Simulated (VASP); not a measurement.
# 1T-CdCl₂ monolayer: electron bands

1T-CdCl₂ monolayer, with a = 3.835 Å in the plane. The bands below were computed with PBE and spin–orbit coupling in VASP (a plane-wave cutoff of 360 eV and 9 × 9 × 1 k-points). Dots are the computed points. Zero is the top of the valence band.

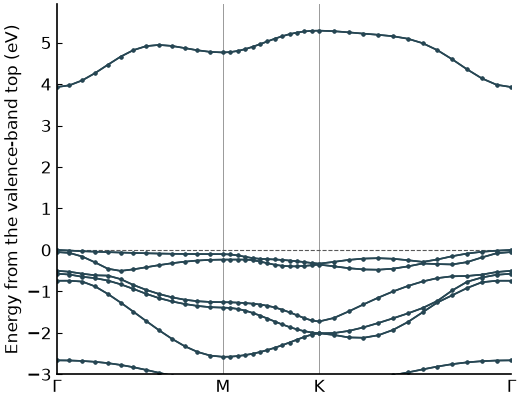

Both band edges lie at Γ on this path. The smallest gap on the path, 3.93 eV, is a vertical one to within 0.01 eV. PBE as a rule gives too small a gap, so the measured one is probably larger.

| point | highest filled (eV) | lowest empty (eV) | difference (eV) |
| --- | --- | --- | --- |
| Γ | 0.00 | 3.93 | 3.93 |
| M | −0.10 | 4.76 | 4.86 |
| K | −0.33 | 5.29 | 5.62 |

Measured cost: 3.1 min on 4 MPI ranks of Intel Xeon Platinum 8259CL at 2.50GHz (Skylake/Cascade Lake), shared host (VASP, SCF and bands, PBE+D3(BJ), spin-orbit, CdCl2, 3 atoms, k-mesh 9×9×1, cutoff 360 eV).
